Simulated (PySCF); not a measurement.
```yaml
atoms:
  - { symbol: C, position_ang: [-1.1527, 0.3522, 1.1221] }
  - { symbol: C, position_ang: [-0.7338, 0.3549, -0.2537] }
  - { symbol: C, position_ang: [-1.4852, -0.7240, -1.1504] }
  - { symbol: Si, position_ang: [1.0741, 0.1198, -0.2485] }
  - { symbol: N, position_ang: [1.7455, -1.2243, 0.5292] }
  - { symbol: N, position_ang: [1.7407, 1.5640, 0.3779] }
  - { symbol: H, position_ang: [-2.2118, 0.6906, 1.4055] }
  - { symbol: H, position_ang: [-1.0113, -0.6864, 1.5684] }
  - { symbol: H, position_ang: [-0.4192, 1.0233, 1.6305] }
  - { symbol: H, position_ang: [-0.9840, 1.3101, -0.7661] }
  - { symbol: H, position_ang: [-1.5136, -1.5787, -0.5274] }
  - { symbol: H, position_ang: [-0.9264, -1.1490, -1.9891] }
  - { symbol: H, position_ang: [-2.6065, -0.6582, -1.4534] }
  - { symbol: H, position_ang: [1.5166, -0.3390, -1.7540] }
  - { symbol: H, position_ang: [1.9768, -1.3883, 1.5050] }
  - { symbol: H, position_ang: [1.6788, -2.1986, 0.3560] }
  - { symbol: H, position_ang: [1.5696, 2.3203, -0.3158] }
  - { symbol: H, position_ang: [2.5278, 1.3936, 0.9306] }
```

Geometry: GFN2-xTB, MD frame at 250 fs, 600 K.

Computed with PBE0/pcSseg-1, SCF density, gas phase, non-relativistic (PySCF 2.14.0).

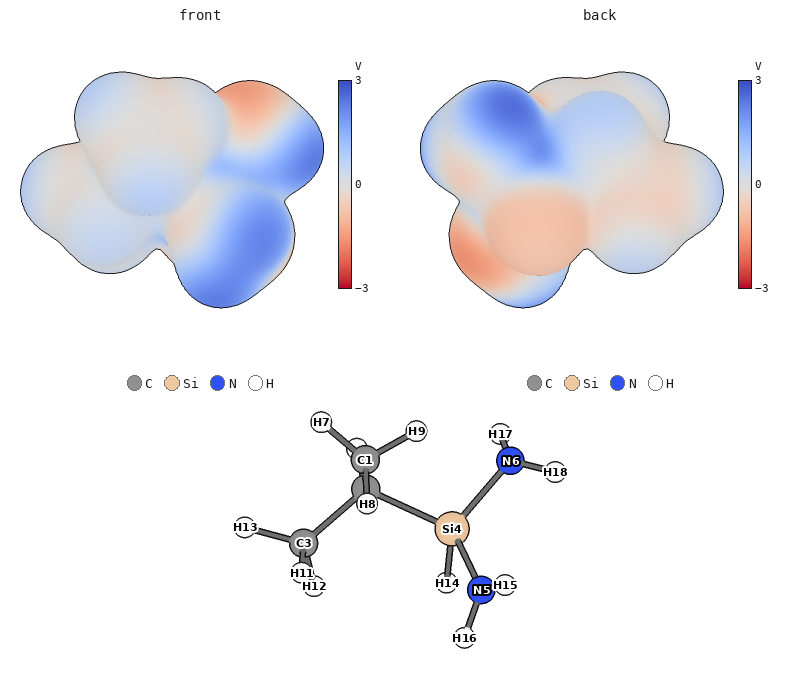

C₃H₁₂N₂Si (SMILES CC(C)[SiH](N)N). The molecular electrostatic potential painted on the density surface at 0.004 e/bohr³, seen from the front and from behind; the colour scale runs from red (negative) to blue (positive). The bare structure is drawn below in the same view.

> Which sites attract a positive test charge, and which a negative one?

A positive charge is drawn to the negative regions and a negative charge to the positive ones. The most negative region (about −1.5 V) lies over N5, the most positive (about +2.4 V) over H17. N5 is a likely acceptor of a hydrogen bond.

> What dipole moment does the calculation give?

Its dipole moment is 1.49 D.

Cost: the PBE0/pcSseg-1 NMR shielding run behind this (18 atoms in its input) took 74 s of wall time on one thread (processor not recorded).
